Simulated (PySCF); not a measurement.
## Run report: SiH4O, geometry relaxation

System: SiH4O, SMILES O[SiH3].
Method: PBE0-D3(BJ)/def2-SVP geometry optimisation, gas phase (PySCF 2.14.0).

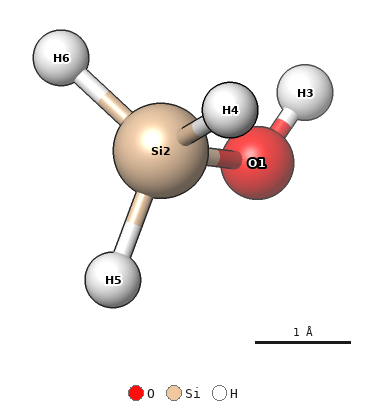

The structure as given in the input (ball-and-stick view, seen at a tilt; atoms are numbered from 1 in the order of the input).

**Input file**
```
{"job": {"xc": "PBE0", "basis": "def2-SVP", "d3": "d3bj", "grid": 1, "kind": "geom"}, "charge": 0, "multiplicity": 1}
O      1.073821    -0.475132    -0.349095
Si    -0.424020     0.047714     0.002974
H      1.851800    -0.093592     0.046738
H     -0.694750    -0.114958     1.432927
H     -1.235713    -0.823022    -0.830645
H     -0.564894     1.462970    -0.346049
```

The first line tells a small driver script what to run in PySCF; the rest is the geometry in Å.

Run as:
```bash
OMP_NUM_THREADS=1 python <driver script> task.json out
```

**What the program printed**
```
step   0  E = -366.78199353  max force = 0.022862
step   1  E = -366.78561643  max force = 0.002871
step   2  E = -366.78573468  max force = 0.000289
step   3  E = -366.78573696  max force = 0.000095
optimisation converged
```

**Trajectory as extended XYZ (Å, eV, eV/Å), 4 frames, from step=0 to step=3**
```
6
Properties=species:S:1:pos:R:3:forces:R:3 step=0 energy=-9980.64641
O     1.0738   -0.4751   -0.3491    1.1756  -0.6205  -0.4638
Si   -0.4240    0.0477    0.0030   -0.0454   0.0899   0.0757
H     1.8518   -0.0936    0.0467    0.2329   0.1929   0.1884
H    -0.6947   -0.1150    1.4329   -0.3485  -0.0376   0.6036
H    -1.2357   -0.8230   -0.8306   -0.7257  -0.2439  -0.2684
H    -0.5649    1.4630   -0.3461   -0.2889   0.6191  -0.1355
6
Properties=species:S:1:pos:R:3:forces:R:3 step=1 energy=-9980.74499
O     1.1587   -0.4976   -0.3617   -0.1476  -0.0535  -0.0510
Si   -0.3864    0.0249   -0.0152   -0.0406   0.0566   0.0475
H     1.8873   -0.0575    0.0829   -0.0084   0.0333   0.0275
H    -0.7231   -0.1372    1.4365    0.0402   0.0127  -0.0158
H    -1.3395   -0.7953   -0.8142    0.1192  -0.0332  -0.0237
H    -0.5867    1.4670   -0.3718    0.0373  -0.0158   0.0155
6
Properties=species:S:1:pos:R:3:forces:R:3 step=2 energy=-9980.74821
O     1.1481   -0.5034   -0.3637   -0.0117   0.0137   0.0149
Si   -0.3912    0.0288   -0.0128   -0.0112   0.0041   0.0027
H     1.8740   -0.0590    0.0830   -0.0057  -0.0025  -0.0031
H    -0.7233   -0.1264    1.4400    0.0107  -0.0071  -0.0113
H    -1.3143   -0.8077   -0.8258    0.0049   0.0041   0.0031
H    -0.5837    1.4723   -0.3648    0.0129  -0.0123  -0.0063
6
Properties=species:S:1:pos:R:3:forces:R:3 step=3 energy=-9980.74827
O     1.1471   -0.5036   -0.3604    0.0008  -0.0021   0.0021
Si   -0.3923    0.0292   -0.0131    0.0049  -0.0032  -0.0021
H     1.8721   -0.0583    0.0866   -0.0009   0.0004   0.0000
H    -0.7236   -0.1276    1.4388   -0.0030   0.0026   0.0002
H    -1.3148   -0.8068   -0.8266   -0.0006   0.0008  -0.0008
H    -0.5791    1.4718   -0.3691   -0.0012   0.0014   0.0006
```

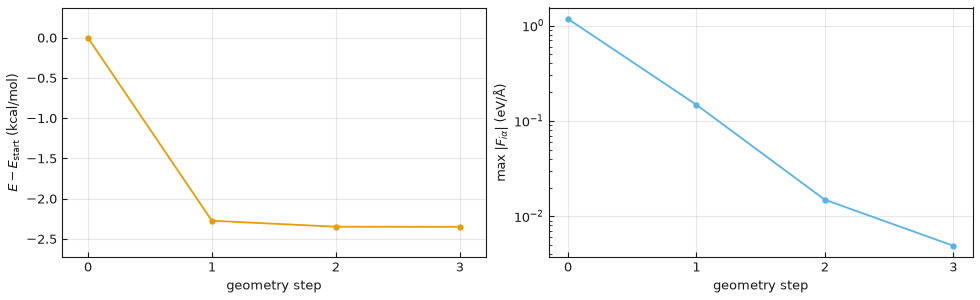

Progress of the relaxation, step by step (steps are counted from 0).

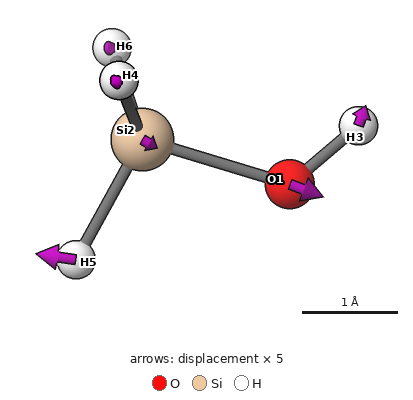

The starting structure with the displacements as pink arrows, magnified 5 times (ball-and-stick view, seen at a tilt). The two geometries are laid on each other by the best rigid fit. After 3 geometry steps the energy has fallen by 2.35 kcal/mol. Largest force component: 1.2 eV/Å at the start, 0.0049 eV/Å at the end. The largest move after the best rigid fit is that of H5, 0.089 Å. By element the largest moves are H 0.089 Å, O 0.078 Å, Si 0.038 Å. Among the contacts that change: O1–Si2 1.625 → 1.666 Å, Si2–H5 1.453 → 1.487 Å, Si2–H4 1.464 → 1.497 Å, O1–H3 0.953 → 0.961 Å. Among the angles that change: Si2–O1–H3 122.3° → 116.9°, O1–Si2–H5 101.4° → 106.2°, H4–Si2–H5 113.0° → 109.5°. (Atoms are counted from 1 in the order of the input.)

**Results in brief**

```json
{"quantity": "outcome", "value": "converged"}
{"quantity": "total energy", "value": "−366.785737 hartree"}
{"quantity": "dipole moment", "value": "1.40 D"}
{"quantity": "point group", "value": "Cs"}
{"quantity": "hardware", "value": "1 CPU thread, shared host"}
{"quantity": "wall time", "value": "2.6 s"}
{"quantity": "peak memory", "value": "0.28 GiB"}
```

Hardware used: one thread of Arm Neoverse V1. The machine was shared with other jobs.
